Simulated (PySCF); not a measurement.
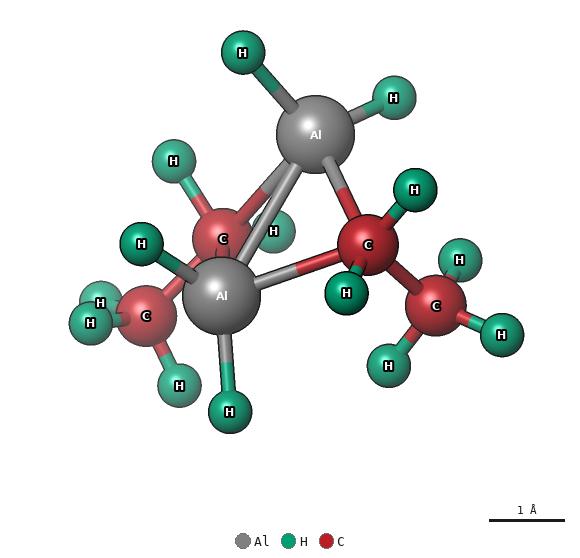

Starting structure of C4H14Al2. A ball-and-stick model, seen from a free direction.

The start comes from GFN2-xTB. Its atoms were then displaced at random by about 0.03 Å.

All numbers below come from PySCF, PBE0-D3(BJ)/def2-SVP geometry optimisation, gas phase.

```xyz
20

Al   -0.8474   -1.4632   -0.4328
H    -0.2088   -2.7576   -0.2017
H    -2.4827   -1.4157   -0.8277
C    -0.4248   -0.2076    1.3937
C    -0.3570    1.0249    2.2429
Al   -0.4700    1.1391   -0.2974
H     0.6459    2.2369   -0.2190
H    -1.8965    1.5309   -0.5744
C     0.2616   -0.2406   -1.8175
C     1.6873   -0.5012   -1.3441
H    -1.5482   -0.6451    1.6818
H     0.2019   -0.9759    1.7955
H     0.5927    1.4437    2.1801
H    -0.6354    0.8736    3.3446
H    -1.0179    1.8143    1.9062
H     0.0600   -0.9401   -2.6604
H     0.2512    0.7476   -2.4205
H     1.7261   -1.4438   -0.8429
H     2.4274   -0.5139   -2.1686
H     1.8972    0.3079   -0.6385
```

Q: What does the optimiser find from here?

A: The atom that moves furthest after the best rigid fit is H13 (1.40 Å). Largest moves by element: H 1.40 Å, C 0.80 Å, Al 0.57 Å. Near-neighbour distances that change, for instance: C4–H11 1.240 → 1.112 Å, Al1–H2 1.462 → 1.588 Å, Al1–Al6 2.633 → 2.531 Å, Al1–H3 1.683 → 1.589 Å. Among the angles between lasting bonds that change: Al6–C4–H12 138.9° → 98.2°, Al6–C4–H11 112.5° → 143.0°, Al1–C4–C5 157.7° → 135.2°. Among other motions, torsion angles change about Al6–C9 by about 20°. The energy falls by 29.9 kcal/mol in 28 geometry steps.

History of the run:

```tsv
step	E − E(0), kcal/mol
0	0.00
1	-19.06
2	-22.28
3	-24.13
4	-25.17
5	-25.98
6	-26.49
7	-27.00
8	-27.40
9	-27.85
10	-28.16
11	-28.43
12	-28.76
13	-28.91
14	-29.22
15	-29.44
16	-29.59
17	-29.64
18	-29.71
19	-29.78
20	-29.83
21	-29.85
22	-29.86
23	-29.87
24	-29.88
25	-29.89
26	-29.89
27	-29.88
28	-29.89
```

The structure at the end:

```xyz
20

Al   -0.7873   -1.2228   -0.2258
H    -0.0050   -2.5891   -0.0222
H    -2.3446   -1.1219   -0.5252
C    -0.4082   -0.0769    1.5701
C    -1.1543    1.0259    2.3361
Al    0.0669    1.1574   -0.1168
H     1.5111    1.7346    0.1981
H    -1.1857    2.0670   -0.4779
C     0.3484   -0.2240   -1.7464
C     1.7826   -0.7393   -1.8947
H    -0.9004   -1.0300    1.8622
H     0.6152   -0.2073    1.9638
H    -0.6862    2.0180    2.2091
H    -1.1687    0.8254    3.4188
H    -2.1925    1.1199    1.9859
H    -0.3418   -0.8396   -2.3630
H     0.2332    0.7408   -2.2846
H     1.8912   -1.7464   -1.4660
H     2.0917   -0.7910   -2.9506
H     2.4970   -0.0864   -1.3715
```

The end point in the same view:

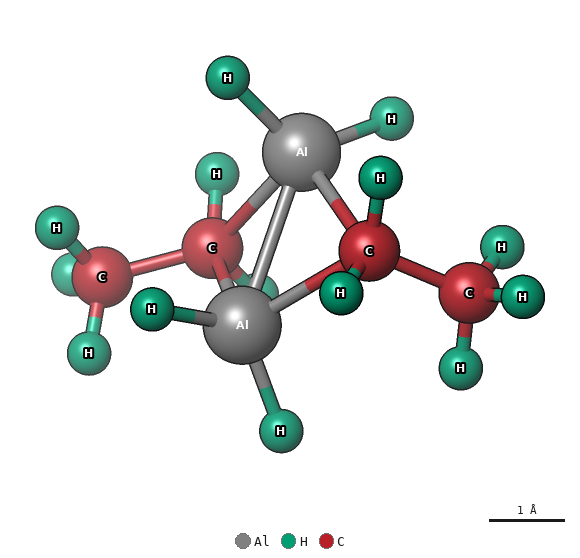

The PBE0-D3(BJ)/def2-SVP geometry optimisation behind this (20 atoms in its input) needed 5.8 min of wall time on one thread of Arm Neoverse V1, with a peak memory of 0.68 GiB. The host was shared with other jobs.
